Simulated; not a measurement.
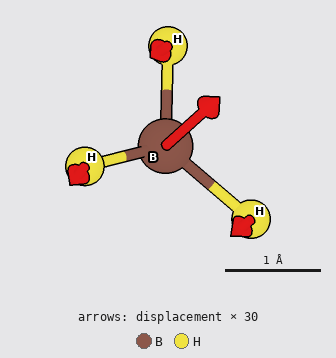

A relaxation of BH₃. The starting structure is drawn; red arrows show the displacements, 30 times their true length. The two geometries are superimposed by the best rigid fit.

The picture is a ball-and-stick view, seen at a tilt.

The calculation used RKS PBE0-D4/def2-TZVP. Settings: force threshold 0.005 eV/Å; at most 200 steps.

Question: Describe the change and its energy.

Answer: The largest move after the best rigid fit is that of the B atom, 0.036 Å. Largest moves by element: B 0.036 Å, H 0.012 Å. The energy falls by 0.31 kcal/mol in 1 accepted move (2 points after the start). The largest force component goes from 0.48 to 0.0034 eV/Å. The line search rejected the trial step at point 1 of the run, counted from 0. The run took about 1.9 core-seconds on a shared host.
